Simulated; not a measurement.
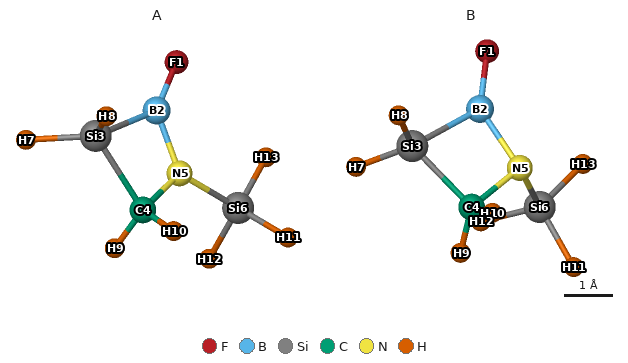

Two geometries of CH$_{7}$BFNSi$_{2}$, drawn at one scale. One is the start of a relaxation, the other its converged end. The picture is a ball-and-stick view, seen from a free direction.

The calculation used an electronic-structure code, RKS PBE0-D4/def2-SVP. (no spin polarisation; force threshold 0.02 eV/Å; at most 50 steps)

Which of the two is the end point?

Answer. Structure A is the relaxed one. The run was meant to prepare an end point of a later path (hydrogen shift) calculation, from a guessed geometry; whether the relaxed structure still is that end point isn't judged here. H12 moves most after the best rigid fit: 1.20 Å. By element the largest moves are H 1.20 Å, N 0.78 Å, C 0.44 Å, Si 0.37 Å, F 0.30 Å, B 0.24 Å. Among the contacts that change: Si3–C4 1.795 → 1.931 Å, B2–N5 1.534 → 1.416 Å, B2–Si3 1.931 → 2.019 Å, F1–B2 1.406 → 1.326 Å. Among the angles between lasting bonds that change: B2–N5–Si6 108.5° → 131.6°, F1–B2–N5 138.2° → 125.4°, C4–N5–Si6 110.2° → 122.9°. The energy falls by 1.498 eV in 12 geometry steps. Largest force component: 3 eV/Å at the start, 0.0036 eV/Å at the end.

The PBE0-D4/def2-SVP relaxation behind this (13 atoms in its input) needed 34 s of wall time on 2 threads of Intel Xeon 6975P-C (Granite Rapids), with a peak memory of 0.33 GiB. The host was shared, so the time is rough. The program was a development build.
